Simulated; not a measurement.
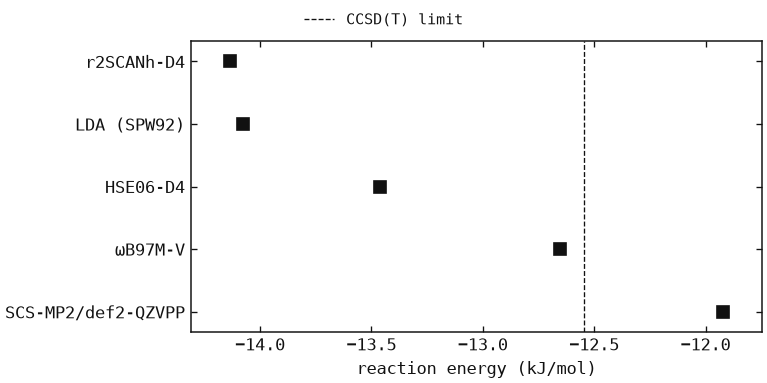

Electronic reaction energy of Si₂H₄ClF (F[SiH]([SiH3])Cl) + CH₈BNSi (BN[SiH2]C) → BSi₂NH₈ (BN[SiH2][SiH3]) + CH₄ClFSi (C[SiH](F)Cl) (SMILES in brackets) at several levels (functionals in def2-TZVPP unless a basis is named), isolated molecules at PBE0-D4 triple-zeta geometries, minima by their frequencies, no zero-point or thermal terms. The line is frozen-core CCSD(T) at the basis limit (MP2 extrapolated from triple and quadruple zeta, plus CCSD(T) less MP2 in a smaller set). The distance of SCS-MP2/def2-QZVPP to the limit includes basis error.

Q: What do zero-point energy and temperature add?

A: Zero-point change −0.2 kJ/mol; at 298.15 K and 1 bar the CCSD(T) limit plus thermal terms gives an enthalpy of reaction of −12.9 and a free energy of −12.0 kJ/mol (harmonic PBE0-D4 modes, ideal gas).

Q: What range do the values span, the line included?

A: From −14.1 kJ/mol (r2SCANh-D4) to −11.9 kJ/mol (SCS-MP2/def2-QZVPP).

Note: one conformer of each flexible molecule.
